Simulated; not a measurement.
## Electronic structure of C$_{4}$H$_{12}$AlBClF in real space

```xyz
20

Al   -1.4574   -0.1833   -0.5104
C    -0.4032   -1.2487    0.8190
C    -1.5001   -0.7479   -2.3659
Cl   -3.2402    0.5412    0.3848
B     0.7299    0.7716    0.4379
F    -0.2846    1.3091   -0.4540
C     2.0229    0.3452   -0.3236
C     0.6302    1.3167    1.8917
H     0.6712   -1.3937    0.9427
H    -0.7350   -2.2217    0.4181
H    -0.8460   -1.1383    1.8103
H    -0.5061   -1.0115   -2.7400
H    -1.9015    0.0372   -3.0129
H    -2.1403   -1.6261   -2.4946
H     2.5484    1.2586   -0.6300
H     1.8233   -0.2269   -1.2322
H     2.7109   -0.2223    0.3057
H     1.1747    0.6942    2.6040
H     1.1009    2.3081    1.9116
H    -0.3978    1.4384    2.2379
```

A transition-state structure; geometry: PBE0-D4/def2-TZVP.

Computed with RKS PBE0-D4/def2-TZVPP.

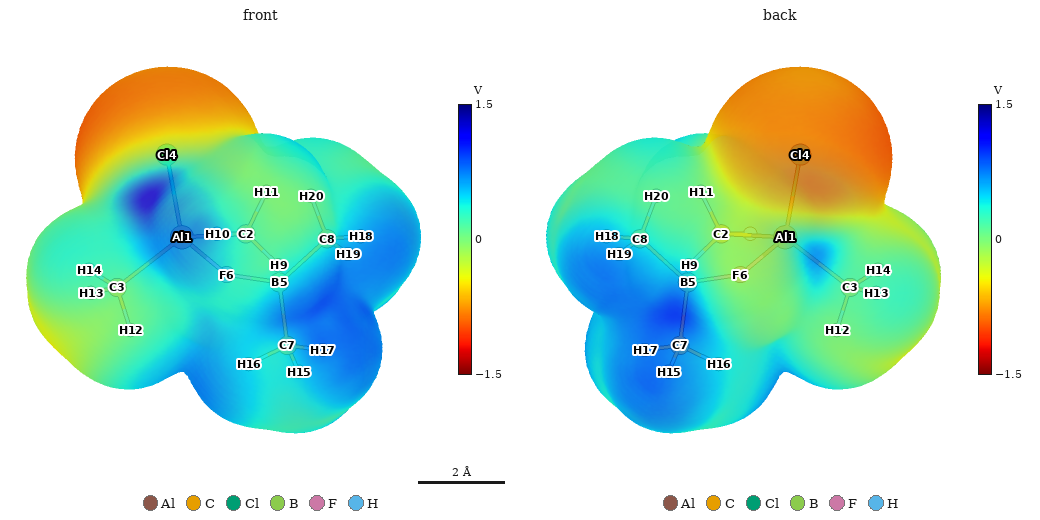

Figure 1. The electrostatic potential painted on the density surface at 0.001 e/bohr³, seen from the front and from behind; red is negative and blue positive.

Which sites attract a positive test charge, and which a negative one?

A positive charge is drawn to the negative regions and a negative charge to the positive ones. The most negative region (about −0.9 V) lies over Cl4, the most positive (about +1.0 V) over Al1 and B5.

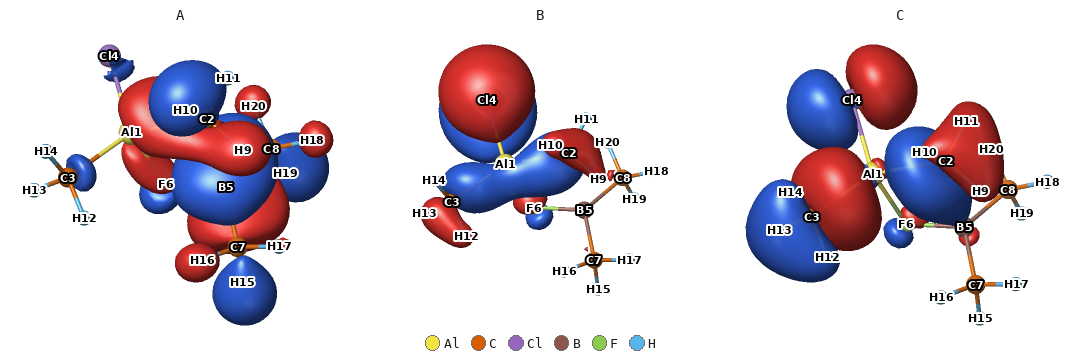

Figure 2. Three frontier orbitals at ±0.08 Å⁻³ᐟ² (red and blue are the two phases), in no order.

Order the three orbitals by energy and name them.

B is the HOMO−1 (−8.60 eV). It lies mainly on Cl4 (about 75 %) and Al1 (about 10 %); largely a lone pair of Cl4. C is the HOMO (−7.84 eV). By Hirshfeld shares it lies mainly on C3 (about 30 %), Cl4 (about 20 %), C2 (about 15 %) and Al1 (about 15 %). A is the LUMO (−0.21 eV). Its weight (Hirshfeld) is mainly on B5 (about 40 %), C2 (about 10 %), C8 (about 10 %) and C7 (about 10 %).

What is the HOMO–LUMO gap?

7.63 eV between the orbital energies.

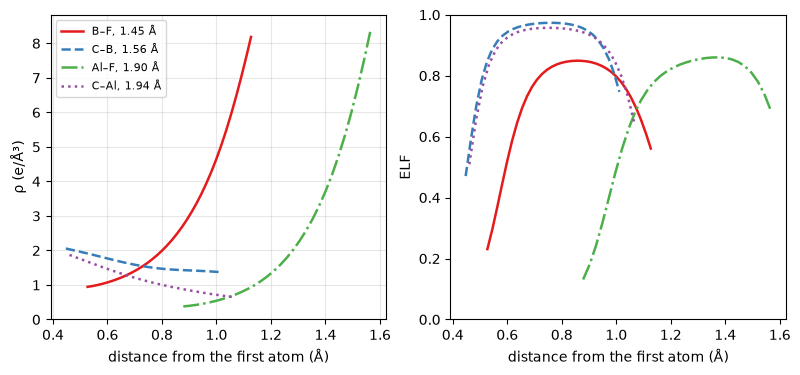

Figure 3. Total electron density and electron localisation function along straight lines between neighbouring atoms. The curves leave out the atomic cores.

What can be read from the curves?

B–F (1.45 Å): ρ at the midpoint is about 1.5 e/Å³; the ELF peaks at about 0.85 between the atoms, as expected for a shared but strongly polarised pair.
C–B (1.56 Å): the density is about 1.5 e/Å³ at the midpoint; the ELF peaks at about 1 between the atoms, as expected for a shared electron pair.
Al–F (1.90 Å): ρ is about 0.46 e/Å³ halfway; the ELF peaks at about 0.85 in the valence shell of F, 0.5 Å from its nucleus, and is about 0.30 at the midpoint.
C–Al (1.94 Å): the density is about 0.75 e/Å³ at the midpoint; the ELF peaks at about 0.95 between the atoms: a polar covalent bond.

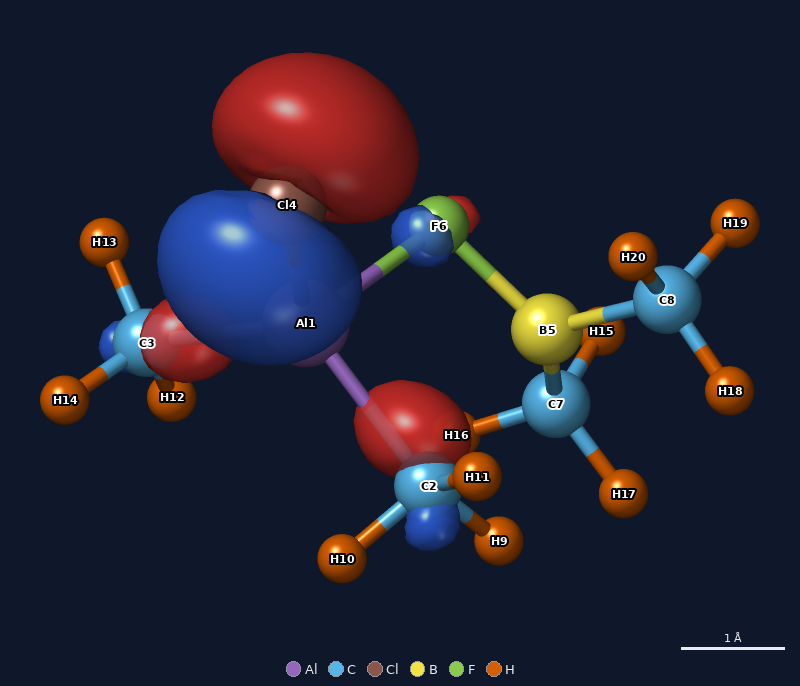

Figure 4. The HOMO−1 at ±0.15 Å⁻³ᐟ² (blue and red are the two phases), seen from one side.

Where does this orbital lie, and at what energy?

By Hirshfeld shares it lies mainly on Cl4 (about 75 %) and Al1 (about 10 %); largely a lone pair of Cl4. Its energy is −8.60 eV.

Cost: the PBE0-D4/def2-TZVPP run behind this (20 atoms in its input) needed 2.3 s of wall time on one NVIDIA H100 GPU, with 4 threads of AMD EPYC 7R13. Launch command: `dft run in.yaml --threads 4 --pin off --events-out ev --progress --plain --max-ram 41984MiB --backend cuda --devices 0, --max-vram 37GiB`. The host and GPU were shared, and the program was a development build.
